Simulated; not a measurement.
# Run report: AlNi, geometry relaxation (part 1 of 2)

- system: AlNi (2 atoms in the cell)
- method: DFT, LDA, PAW with the program's default frozen-core files, scalar-relativistic, no spin polarisation

The structure was built on a prototype by a generator; it need not be a known phase. It belongs to a series of runs on one base structure; here: bulk cell relaxed. Figures and captions count atoms from 1; the log counts them from 0 in places.

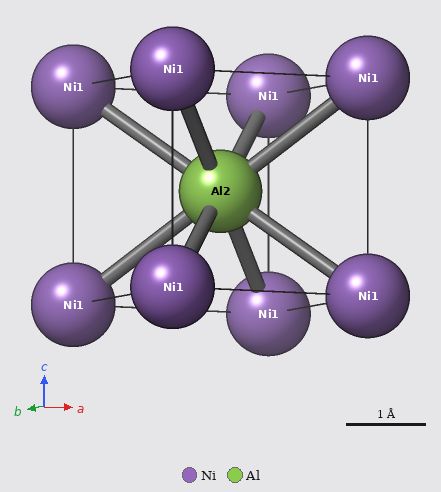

*The starting structure (ball-and-stick view of the cell of the calculation, seen at an oblique angle; atoms are numbered from 1 in the order of the input).*

Near neighbours in the crystal (not all of them lie inside the picture): Ni has 8 Al at 2.42 Å; Al has 8 Ni at 2.42 Å.

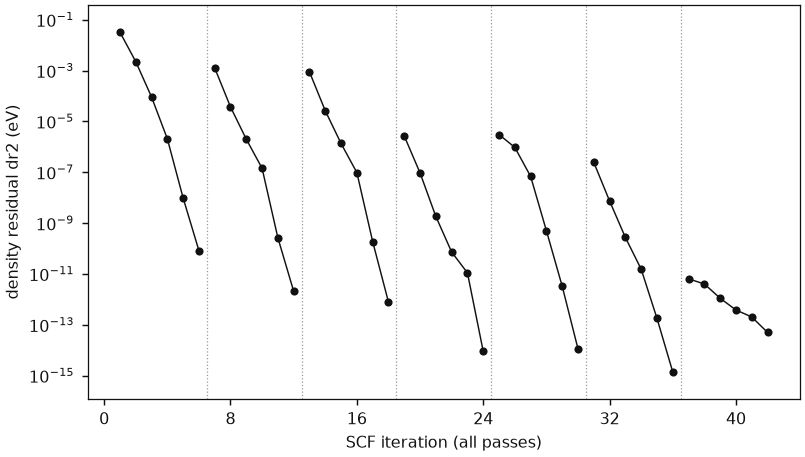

*Convergence of the self-consistent field: density residual dr2 against the SCF iteration. The dotted lines part the SCF passes of the relaxation: geometry steps, rejected trials and re-solves on a re-selected basis.*

The 7 passes take 6 iterations each, 42 in all.

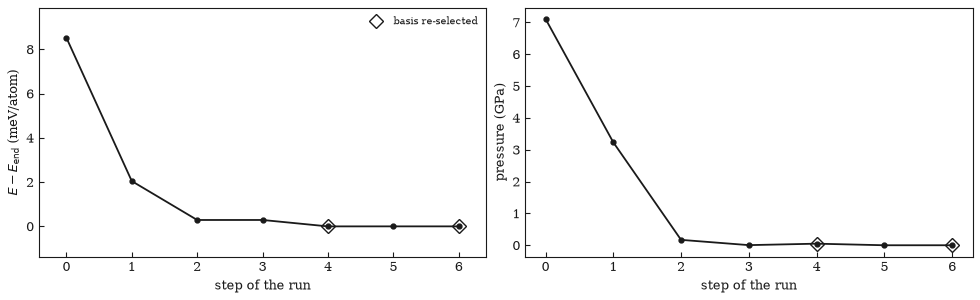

*Progress of the relaxation, step by step (the first geometry is step 0 here and step 1 in the log).*

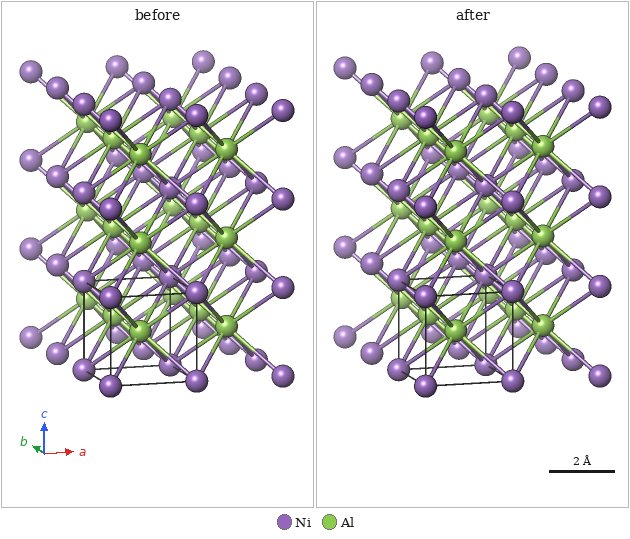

*Before (left) and after (right) the relaxation, at one scale (ball-and-stick view of the cell of the calculation, repeated 2 × 3 × 3, seen slightly off an axis).*

The atoms keep their places relative to the cell (all moves are under 0.005 Å). Cell: a = b = c 2.800 → 2.833 Å (+1.2 %). Volume +3.6 %. Among the contacts that change: Ni1–Al2 2.424 → 2.453 Å. The space group stays Pm-3m (No. 221). The energy falls by 8.5 meV per atom in 4 geometry steps. All forces vanish by symmetry, so only the cell relaxes. The pressure goes from 7.11 to 0.00 GPa. The basis was re-selected once at an unchanged geometry, which shifts the energy a little without any move. The energy change given includes the shifts at the re-selections in mid-walk, which come without any move. A last SCF at the same geometry on a re-selected plane-wave basis shifts the energy by next to nothing (0.0 meV per atom). (Atoms are counted from 1 in the order of the input.)

These pictures come from the run below.

### The input
```yaml
crystal:
  lattice:
    - [2.7995064354, 0.0, 0.0]
    - [0.0, 2.7995064354, 0.0]
    - [0.0, 0.0, 2.7995064354]
  atoms:
    - { symbol: Ni, position: [0.0, 0.0, 0.0] }
    - { symbol: Al, position: [0.5, 0.5, 0.5] }
kpoints:
  mp_grid: { grid: [15, 15, 15] }
scf:
  occupations: { method: fermi_dirac, width: 0.1 }
hamiltonian:
  xc: lda
  pseudopotentials: { kind: paw }
output:
  forces: true
  stress: true
relax:
  f_tol: 0.005
  max_steps: 40
  cell: {}
```

Launch command:
```bash
dft run input.yaml --threads 3 --pin off --max-ram 9216MiB --backend cpu --events-out ev --progress --plain --runs-dir out
```

### Output
```
Engine: dft, x86_64-unknown-linux-gnu
Pseudopotentials: kind: paw
Pseudopotential: Ni, paw, valence charge 18, recommended cutoff 420 eV (normal), Ni.paw
Pseudopotential: Al, paw, valence charge 3, recommended cutoff 420 eV (normal), Al.paw
Functional definition: SPW92
  exchange = slater_x
  correlation = pw_c
Crystal: 2 atoms, lattice volume = 21.940 Å³
Basis set: ecut = 420 eV, 437 PW (Γ)
Bands: 15, of which v1, the nominal top of the filled ones, is band 11 counted from 1 (10 counted from 0)
Symmetry: 48 space group operations
Space group: Pm-3m (ITA 221), of the structure as read, at distance tolerance 2.8e-5 Å
k-points: 120 of 3375
Non-local potential: Ni, projectors of the file, l = 0: 3, l = 1: 2, l = 2: 3, l = 3: 1
Non-local potential: Al, projectors of the file, l = 0: 2, l = 1: 2, l = 2: 1
PAW form: soft (Blöchl's): semilocal exchange-correlation on the pseudo side does not see the compensation charge
PAW frozen core: Ni, regenerated for the run's functional, and the local potential with it (the file was generated under x = pbe(κ = 0.804, μ = 0.2195149727645171), c = pbe(β = 0.06672455060314922))
PAW frozen core: Al, regenerated for the run's functional, and the local potential with it (the file was generated under x = pbe(κ = 0.804, μ = 0.2195149727645171), c = pbe(β = 0.06672455060314922))
PAW one-centre angular grid: Ni, 590 points (default); XC on 64 Gauss nodes
PAW one-centre angular grid: Al, 110 points (default); XC on 64 Gauss nodes
Initial density: superposition of atomic densities (neutral atoms: chi_scale 0, normalization atom), corrected by the library's trained network
Initial wavefunctions: pseudopotential atomic-orbital guess
Functional: x = slater, c = lda
SCF iter   1: F=—  HF=-6287.664191 eV  |F-HF|=—  |Δ(HF+E_count)|=         —  Δρ=1.80e-2  dr2=3.24e-2  ethr=1.77e-3  ⟨swp⟩=4.7  Hψ=8159  notcnv=0
preconditioner: auto → none  [metal: Δε(μ)=0.016 eV  Ē_g=10.307 eV  σ=0.100 eV  W_gap=0.04  n_scr=6 (ndim 8)  ℏωp=28.6 eV  f_vac=0.000  D(μ)=0.83/eV (n_scr^D=6)  sad-step TF]
SCF iter   2: F=—  HF=-6287.659059 eV  |F-HF|=—  |Δ(HF+E_count)|=   5.13e-3  Δρ=5.02e-3  dr2=2.26e-3  ethr=1.54e-4  ⟨swp⟩=2.2  Hψ=3345  notcnv=0  defer=9
SCF iter   3: F=—  HF=-6287.658767 eV  |F-HF|=—  |Δ(HF+E_count)|=   2.92e-4  Δρ=1.05e-3  dr2=9.16e-5  ethr=1.08e-5  ⟨swp⟩=1.1  Hψ=1842  notcnv=0  defer=10
SCF iter   4: F=—  HF=-6287.658752 eV  |F-HF|=—  |Δ(HF+E_count)|=   1.47e-5  Δρ=1.08e-4  dr2=2.09e-6  ethr=4.36e-7  ⟨swp⟩=1.3  Hψ=1829  notcnv=0  defer=10
iter 5 did not close the SCF: its close was put off for the readings that it lacked (scf_convergence_deferred on its scf_iter line)
SCF iter   5: F=-6287.658752 eV  HF=-6287.658752 eV  |F-HF|=8.71e-9  |Δ(HF+E_count)|=   3.23e-7  Δρ=8.50e-6  dr2=9.79e-9  ethr=9.96e-9  ⟨swp⟩=2.0  Hψ=2375  notcnv=0  defer=10
SCF iter   6: F=-6287.658752 eV  HF=-6287.658752 eV  |F-HF|=7.37e-11  |Δ(HF+E_count)|=   1.25e-9  Δρ=9.04e-7  dr2=8.31e-11  ethr=4.66e-11  ⟨swp⟩=2.1  Hψ=5745  notcnv=0
SCF 1 converged in 6 iterations: F = -6287.658752 eV  dr2 = 8.31e-11
  greatest PAW one-centre occupation: 1.002 electrons in one spin orbital (limit 2), on the Ni atom at site 0 (counted from 0), in its partial waves of l = 1
relax step   1: F+E_penalty+E_count = -6287.65875204 eV  Δ(F+E_penalty+E_count) = +0.000e0 eV  max|allowed force component| = 2.136e-31 eV/Å  Δτ_max = 0.0000 Å  P = +7.114 GPa  Ω = 21.940 Å³  (6 SCF iters, dr2 threshold 1.00e-7 eV, accepted)
Crystal: 2 atoms, lattice volume = 22.352 Å³
Basis set: ecut = 420 eV, 461 PW (Γ)
Initial density: handed on by an earlier stage of this run
Initial wavefunctions: those handed on with the density
iter 1 solved again at ethr=5.46e-6 eV; its pass at ethr=3.10e-3 eV (dr2=1.15e-3 eV) is discarded
SCF iter   1: F=—  HF=-6287.672012 eV  |F-HF|=—  |Δ(HF+E_count)|=         —  Δρ=2.98e-3  dr2=1.27e-3  ethr=5.46e-6  ⟨swp⟩=1.0  Hψ=10770  notcnv=0
preconditioner: auto → none  [metal: Δε(μ)=0.024 eV  Ē_g=10.196 eV  σ=0.100 eV  W_gap=0.06  n_scr=6 (ndim 8)  ℏωp=28.3 eV  f_vac=0.000  D(μ)=0.82/eV (n_scr^D=6)]
SCF iter   2: F=—  HF=-6287.671747 eV  |F-HF|=—  |Δ(HF+E_count)|=   2.65e-4  Δρ=4.62e-4  dr2=3.71e-5  ethr=5.46e-6  ⟨swp⟩=1.4  Hψ=1984  notcnv=0
SCF iter   3: F=—  HF=-6287.671721 eV  |F-HF|=—  |Δ(HF+E_count)|=   2.60e-5  Δρ=1.12e-4  dr2=1.99e-6  ethr=1.77e-7  ⟨swp⟩=2.4  Hψ=2513  notcnv=0
iter 4 did not close the SCF: its close was put off for the readings that it lacked (scf_convergence_deferred on its scf_iter line)
SCF iter   4: F=-6287.671718 eV  HF=-6287.671719 eV  |F-HF|=8.17e-8  |Δ(HF+E_count)|=   2.33e-6  Δρ=3.43e-5  dr2=1.43e-7  ethr=9.47e-9  ⟨swp⟩=2.6  Hψ=3001  notcnv=0
iter 5 did not close the SCF: its close was put off for the readings that it lacked (scf_convergence_deferred on its scf_iter line)
SCF iter   5: F=-6287.671718 eV  HF=-6287.671718 eV  |F-HF|=7.28e-12  |Δ(HF+E_count)|=   2.39e-8  Δρ=1.52e-6  dr2=2.63e-10  ethr=6.82e-10  ⟨swp⟩=1.1  Hψ=1877  notcnv=0
SCF iter   6: F=-6287.671718 eV  HF=-6287.671718 eV  |F-HF|=1.82e-12  |Δ(HF+E_count)|=    0.00e0  Δρ=1.21e-7  dr2=2.08e-12  ethr=1.25e-12  ⟨swp⟩=1.1  Hψ=5342  notcnv=0
SCF 2 converged in 6 iterations: F = -6287.671718 eV  dr2 = 2.08e-12
relax step   2: F+E_penalty+E_count = -6287.67171848 eV  Δ(F+E_penalty+E_count) = -1.297e-2 eV  max|allowed force component| = 2.876e-32 eV/Å  Δτ_max = 0.0000 Å  P = +3.235 GPa  Ω = 22.352 Å³  energy of the carried Pulay correction = -2.561e-4 eV  (6 SCF iters, dr2 threshold 2.00e-7 eV, accepted)
Crystal: 2 atoms, lattice volume = 22.708 Å³
iter 1 solved again at ethr=3.84e-6 eV; its pass at ethr=3.10e-3 eV (dr2=8.07e-4 eV) is discarded
SCF iter   1: F=—  HF=-6287.675438 eV  |F-HF|=—  |Δ(HF+E_count)|=         —  Δρ=2.47e-3  dr2=8.82e-4  ethr=3.84e-6  ⟨swp⟩=1.2  Hψ=10701  notcnv=0
preconditioner: auto → none  [metal: Δε(μ)=0.028 eV  Ē_g=10.061 eV  σ=0.100 eV  W_gap=0.07  n_scr=6 (ndim 8)  ℏωp=28.1 eV  f_vac=0.000  D(μ)=0.84/eV (n_scr^D=6)]
SCF iter   2: F=—  HF=-6287.675255 eV  |F-HF|=—  |Δ(HF+E_count)|=   1.83e-4  Δρ=3.86e-4  dr2=2.62e-5  ethr=3.84e-6  ⟨swp⟩=1.4  Hψ=2011  notcnv=0
SCF iter   3: F=—  HF=-6287.675234 eV  |F-HF|=—  |Δ(HF+E_count)|=   2.09e-5  Δρ=9.12e-5  dr2=1.35e-6  ethr=1.25e-7  ⟨swp⟩=2.4  Hψ=2714  notcnv=0
iter 4 did not close the SCF: its close was put off for the readings that it lacked (scf_convergence_deferred on its scf_iter line)
SCF iter   4: F=-6287.675233 eV  HF=-6287.675233 eV  |F-HF|=6.05e-8  |Δ(HF+E_count)|=   1.61e-6  Δρ=2.77e-5  dr2=9.68e-8  ethr=6.41e-9  ⟨swp⟩=2.5  Hψ=2854  notcnv=0
iter 5 did not close the SCF: its close was put off for the readings that it lacked (scf_convergence_deferred on its scf_iter line)
SCF iter   5: F=-6287.675233 eV  HF=-6287.675233 eV  |F-HF|=0.00e0  |Δ(HF+E_count)|=   1.96e-8  Δρ=1.25e-6  dr2=1.88e-10  ethr=4.61e-10  ⟨swp⟩=1.2  Hψ=1958  notcnv=0
SCF iter   6: F=-6287.675233 eV  HF=-6287.675233 eV  |F-HF|=1.82e-12  |Δ(HF+E_count)|=  2.82e-11  Δρ=6.22e-8  dr2=7.85e-13  ethr=1.00e-12  ⟨swp⟩=1.1  Hψ=5330  notcnv=0
SCF 3 converged in 6 iterations: F = -6287.675233 eV  dr2 = 7.85e-13
relax step   3: F+E_penalty+E_count = -6287.67523279 eV  Δ(F+E_penalty+E_count) = -3.514e-3 eV  max|allowed force component| = 1.150e-31 eV/Å  Δτ_max = 0.0000 Å  P = +0.170 GPa  Ω = 22.708 Å³  energy of the carried Pulay correction = -4.733e-4 eV  (6 SCF iters, dr2 threshold 2.00e-7 eV, accepted)
Crystal: 2 atoms, lattice volume = 22.728 Å³
iter 1 solved again at ethr=1.46e-8 eV; its pass at ethr=3.10e-3 eV (dr2=3.06e-6 eV) is discarded
```

Time and hardware: the run behind this (2 atoms in its input) took 3.9 s of wall time on 3 threads of Intel Xeon Platinum 8488C (Sapphire Rapids), with a peak memory of 0.39 GiB. The host was shared with other jobs. The program was a development build.
